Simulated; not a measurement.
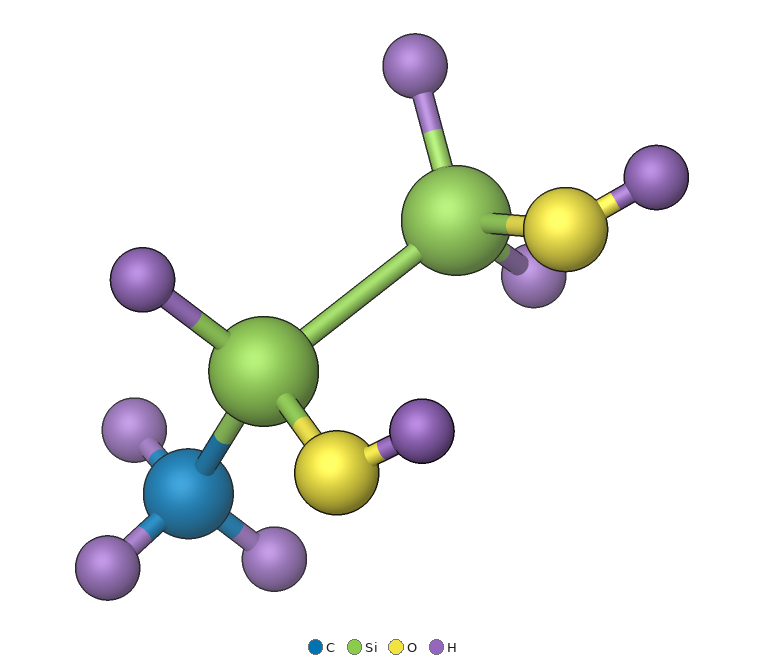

The computed structure is the end point of a PBE0-D4/def2-TZVP optimisation. No frequency run is at hand to confirm it as a minimum.

Draw it as a skeletal formula.

SMILES: C[Si@@H](O)[SiH2]O

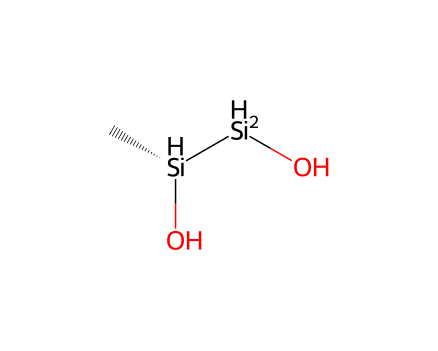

The PBE0-D4/def2-TZVP relaxation behind this (13 atoms in its input) took 26 s of wall time on one NVIDIA H100 GPU, with 2 threads of AMD EPYC 7R13. The host and GPU were shared, and the program was a development build.
